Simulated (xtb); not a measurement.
# Geometry relaxation, with input and output: NiF4 (charge −2) (part 1 of 2)

System: NiF4, charge −2.
Method: GFN1-xTB (xtb 6.7.1 later snapshot).

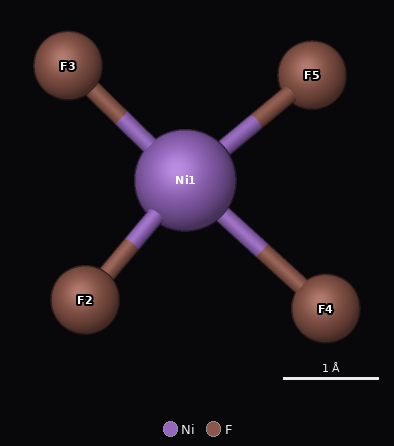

*The input geometry (ball-and-stick view, seen at a tilt; atoms are numbered from 1 in the order of the input). Sticks mark near contacts.*

The input (mol.xyz):
```
5

Ni     0.14772    -0.07099     0.00917
F      0.64182     0.91994     1.41877
F      1.67188    -0.90214    -0.00714
F     -1.65405     0.81568     0.03453
F     -0.64199    -0.93478    -1.53171
```

File xcontrol:
```
$chrg -2
$spin 0
$opt
   engine=lbfgs
$end
```

Machine: 1 thread of Arm Neoverse V2, 24 GiB of memory available, shared host.

Launched with:
```bash
xtb mol.xyz --input xcontrol --gfn 1 --opt normal > out.txt
```

Log:
```
* xtb version 6.7.1
   ID    Z sym.   atoms
    1   28 Ni     1
    2    9 F      2-5

           -------------------------------------------------
          |                Calculation Setup                |
           -------------------------------------------------

          program call               : xtb mol.xyz --input xcontrol --gfn 1 --opt normal
          coordinate file            : mol.xyz
          omp threads                :                     1

           -------------------------------------------------
          |                 G F N 1 - x T B                 |
           -------------------------------------------------

      * Hamiltonian:
        H0-scaling (s, p, d)           1.850000    2.250000    2.000000
        zeta-weighting                 0.000000
      * Dispersion:
        s8                             2.400000
        a1                             0.630000
        a2                             5.000000
        s9                             0.000000
      * Repulsion:
        kExp                           1.500000
        rExp                           1.000000
      * Coulomb:
        alpha                          2.000000
        third order                    atomic
        anisotropic                    false
      * Halogen bond correction:
        rad-scale                      1.300000
        damping                        0.440000

          ...................................................
          :                      SETUP                      :
          :.................................................:
          :  # basis functions                  26          :
          :  # atomic orbitals                  25          :
          :  # shells                           11          :
          :  # electrons                        40          :
          :  # halogen bonds                     0          :
          :  max. iterations                   250          :
          :  Hamiltonian                  GFN1-xTB          :
          :  restarted?                      false          :
          :  GBSA solvation                  false          :
          :  PC potential                    false          :
          :  electronic temp.          300.0000000     K    :
          :  accuracy                    1.0000000          :
          :  -> integral cutoff          0.2500000E+02      :
          :  -> integral neglect         0.1000000E-07      :
          :  -> SCF convergence          0.1000000E-05 Eh   :
          :  -> wf. convergence          0.2000000E-04 e    :
          :  Broyden damping             0.4000000          :
          :  net charge                         -2          :
          :  unpaired electrons                  0          :
          ...................................................

 iter      E             dE          RMSdq      gap      omega  full diag
   1    -25.1099333 -0.251099E+02  0.889E+00    1.18       0.0  T
   2    -25.1122726 -0.233939E-02  0.528E+00    1.15       1.0  T
   3    -25.1120873  0.185347E-03  0.282E-01    1.18       1.0  T
   4    -25.1123633 -0.275959E-03  0.245E-02    1.16       1.8  T
   5    -25.1123656 -0.235361E-05  0.113E-02    1.16       4.0  T
   6    -25.1123656  0.105584E-07  0.209E-03    1.16      21.4  T
   7    -25.1123656 -0.174882E-07  0.544E-05    1.16     822.7  T
   8    -25.1123656 -0.201084E-10  0.594E-06    1.16    7526.6  T

   *** convergence criteria satisfied after 8 iterations ***

         #    Occupation            Energy/Eh            Energy/eV
      -------------------------------------------------------------
         1        2.0000           -0.3755077             -10.2181
       ...           ...                  ...                  ...
        14        2.0000           -0.0393659              -1.0712
        15        2.0000           -0.0360859              -0.9819
        16        2.0000           -0.0314657              -0.8562
        17        2.0000            0.0190516               0.5184
        18        2.0000            0.0214921               0.5848
        19        2.0000            0.0221515               0.6028
        20        2.0000            0.0273867               0.7452 (HOMO)
        21                          0.0701173               1.9080 (LUMO)
        22                          0.3671299               9.9901
        23                          0.5066876              13.7877
        24                          0.7742409              21.0682
        25                          0.8383893              22.8137
      -------------------------------------------------------------
                  HL-Gap            0.0427306 Eh            1.1628 eV
             Fermi-level            0.0487549 Eh            1.3267 eV

 SCC (total)                   0 d,  0 h,  0 min,  0.003 sec
 SCC setup                      ...        0 min,  0.000 sec (  1.850%)
 Dispersion                     ...        0 min,  0.000 sec (  0.838%)
 classical contributions        ...        0 min,  0.000 sec (  0.150%)
 integral evaluation            ...        0 min,  0.001 sec ( 24.838%)
 iterations                     ...        0 min,  0.001 sec ( 36.670%)
 molecular gradient             ...        0 min,  0.001 sec ( 32.342%)
 printout                       ...        0 min,  0.000 sec (  2.975%)

         :::::::::::::::::::::::::::::::::::::::::::::::::::::
         ::                     SUMMARY                     ::
         :::::::::::::::::::::::::::::::::::::::::::::::::::::
         :: total energy             -25.111959859267 Eh    ::
         :: gradient norm              0.065211027325 Eh/a0 ::
         :: HOMO-LUMO gap              1.162758565176 eV    ::
         ::.................................................::
         :: SCC energy               -25.112365621476 Eh    ::
         :: -> electrostatic           0.618949487689 Eh    ::
         :: repulsion energy           0.001264072845 Eh    ::
         :: dispersion energy         -0.000858310636 Eh    ::
         :: halogen bond corr.         0.000000000000 Eh    ::
         :: add. restraining           0.000000000000 Eh    ::
         :: total charge              -1.999999999998 e     ::
         :::::::::::::::::::::::::::::::::::::::::::::::::::::

      -----------------------------------------------------------
     |                       L-ANC optimizer                     |
      -----------------------------------------------------------
          low memory version by Sebastian Ehlert

          ...................................................
          :                      SETUP                      :
          :.................................................:
          :   energy convergence        0.5000000E-05 Eh    :
          :   grad. convergence         0.1000000E-02 Eh/a0 :
          :   optimization log               true           :
          :   writing optlog all                1     steps :
          :   Hessian reset                    20     steps :
          :   maximium step len.        1.0000000     a0    :
          :   LBFGS images                     20           :
          ...................................................
 * calculating model hessian...
Using Lindh-Hessian (1995)
 Shifting diagonal of input Hessian by    1.0000000000000000E-002
 Lowest  eigenvalues of input Hessian
    0.000000    0.000000    0.000000    0.000000    0.000000    0.000000
    0.010178    0.024755    0.037812    0.057308    0.070789    0.257941
    0.313557    1.041041    1.172821
 Highest eigenvalues
    0.057308    0.070789    0.257941    0.313557    1.041041    1.172821

........................................................................
.............................. CYCLE    1 ..............................
........................................................................

 iter      E             dE          RMSdq      gap      omega  full diag
   1    -25.1177031 -0.251177E+02  0.560E-02    1.21       0.0  T
   2    -25.1177200 -0.169078E-04  0.338E-02    1.21       1.3  T
   3    -25.1177208 -0.737165E-06  0.175E-02    1.21       2.6  T
   4    -25.1177208 -0.556179E-08  0.114E-03    1.21      39.4  T
   5    -25.1177208 -0.401314E-08  0.100E-04    1.21     445.0  T
   6    -25.1177208 -0.482281E-10  0.164E-05    1.21    2733.0  T
     SCC iter.                  ...        0 min,  0.001 sec
     gradient                   ...        0 min,  0.001 sec
 * total energy  :   -25.1174846 Eh     change       -0.5524771E-02 Eh
   gradient norm :     0.0425623 Eh/a0  converged?    E=F G=F D=F
   step length   :     0.3002631 a0

........................................................................
.............................. CYCLE    2 ..............................
........................................................................

 iter      E             dE          RMSdq      gap      omega  full diag
   1    -25.1201474 -0.251201E+02  0.147E-01    1.26       0.0  T
   2    -25.1203579 -0.210561E-03  0.454E-02    1.26       1.0  T
   3    -25.1203654 -0.743744E-05  0.265E-02    1.26       1.7  T
   4    -25.1203654 -0.720722E-07  0.750E-03    1.26       6.0  T
   5    -25.1203655 -0.434021E-07  0.734E-04    1.26      60.9  T
   6    -25.1203655 -0.206767E-08  0.999E-05    1.26     447.5  T
   7    -25.1203655 -0.404796E-10  0.168E-05    1.26    2663.9  T
     SCC iter.                  ...        0 min,  0.001 sec
     gradient                   ...        0 min,  0.001 sec
 * total energy  :   -25.1202550 Eh     change       -0.2770349E-02 Eh
   gradient norm :     0.0173160 Eh/a0  converged?    E=F G=F D=F
   step length   :     0.2216824 a0

........................................................................
.............................. CYCLE    3 ..............................
........................................................................

 iter      E             dE          RMSdq      gap      omega  full diag
   1    -25.1206810 -0.251207E+02  0.101E-01    1.28       0.0  T
   2    -25.1207769 -0.959116E-04  0.218E-02    1.28       2.1  T
   3    -25.1207803 -0.337484E-05  0.109E-02    1.28       4.1  T
   4    -25.1207803 -0.107039E-07  0.271E-03    1.28      16.5  T
   5    -25.1207803 -0.714401E-08  0.113E-04    1.28     394.4  T
   6    -25.1207803 -0.462208E-10  0.536E-05    1.28     834.1  T
     SCC iter.                  ...        0 min,  0.000 sec
     gradient                   ...        0 min,  0.001 sec
 * total energy  :   -25.1206609 Eh     change       -0.4059294E-03 Eh
   gradient norm :     0.0112463 Eh/a0  converged?    E=F G=F D=F
   step length   :     0.1515218 a0

........................................................................
.............................. CYCLE    4 ..............................
........................................................................

 iter      E             dE          RMSdq      gap      omega  full diag
   1    -25.1213114 -0.251213E+02  0.843E-02    1.31       0.0  T
   2    -25.1213698 -0.584460E-04  0.192E-02    1.31       2.3  T
   3    -25.1213720 -0.217930E-05  0.788E-03    1.31       5.7  T
   4    -25.1213720 -0.239169E-08  0.169E-03    1.31      26.5  T
   5    -25.1213720 -0.271035E-08  0.191E-04    1.31     234.2  T
   6    -25.1213720 -0.152422E-09  0.284E-05    1.31    1572.9  T
     SCC iter.                  ...        0 min,  0.000 sec
     gradient                   ...        0 min,  0.001 sec
 * total energy  :   -25.1212110 Eh     change       -0.5501352E-03 Eh
   gradient norm :     0.0062454 Eh/a0  converged?    E=F G=F D=F
   step length   :     0.1798186 a0

........................................................................
.............................. CYCLE    5 ..............................
........................................................................

 iter      E             dE          RMSdq      gap      omega  full diag
   1    -25.1214256 -0.251214E+02  0.300E-02    1.28       0.0  T
   2    -25.1214333 -0.775900E-05  0.104E-02    1.28       4.3  T
   3    -25.1214336 -0.296012E-06  0.561E-03    1.28       8.0  T
   4    -25.1214336 -0.248139E-08  0.155E-03    1.28      28.8  T
   5    -25.1214336 -0.918941E-09  0.144E-04    1.28     311.1  T
   6    -25.1214336 -0.867324E-10  0.114E-05    1.28    3916.4  T
     SCC iter.                  ...        0 min,  0.000 sec
     gradient                   ...        0 min,  0.001 sec
 * total energy  :   -25.1213301 Eh     change       -0.1190168E-03 Eh
   gradient norm :     0.0035966 Eh/a0  converged?    E=F G=F D=F
   step length   :     0.0387520 a0

........................................................................
.............................. CYCLE    6 ..............................
........................................................................

 iter      E             dE          RMSdq      gap      omega  full diag
   1    -25.1214394 -0.251214E+02  0.103E-02    1.27       0.0  T
   2    -25.1214401 -0.726703E-06  0.368E-03    1.27      12.2  T
   3    -25.1214402 -0.318616E-07  0.168E-03    1.27      26.7  T
   4    -25.1214402 -0.444590E-09  0.629E-04    1.27      71.1  T
   5    -25.1214402 -0.100915E-09  0.735E-05    1.27     608.2  T
   6    -25.1214402 -0.225207E-10  0.414E-06    1.27   10795.1  T
     SCC iter.                  ...        0 min,  0.000 sec
     gradient                   ...        0 min,  0.001 sec
 * total energy  :   -25.1213599 Eh     change       -0.2980329E-04 Eh
   gradient norm :     0.0023833 Eh/a0  converged?    E=F G=F D=F
   step length   :     0.0189401 a0

........................................................................
.............................. CYCLE    7 ..............................
........................................................................

 iter      E             dE          RMSdq      gap      omega  full diag
   1    -25.1214271 -0.251214E+02  0.137E-02    1.26       0.0  T
   2    -25.1214285 -0.138926E-05  0.511E-03    1.26       8.7  T
   3    -25.1214286 -0.620459E-07  0.252E-03    1.26      17.8  T
   4    -25.1214286 -0.104816E-08  0.897E-04    1.26      49.8  T
   5    -25.1214286 -0.229043E-09  0.107E-04    1.26     418.6  T
   6    -25.1214286 -0.460325E-10  0.591E-06    1.26    7570.1  T
     SCC iter.                  ...        0 min,  0.000 sec
     gradient                   ...        0 min,  0.001 sec
 * total energy  :   -25.1213777 Eh     change       -0.1786759E-04 Eh
   gradient norm :     0.0007135 Eh/a0  converged?    E=F G=T D=F
   step length   :     0.0236499 a0
```

The xtb run behind this (5 atoms in its input) took 0.03 s of wall time on one thread of Arm Neoverse V2. The machine was shared with other jobs, which can slow a run.
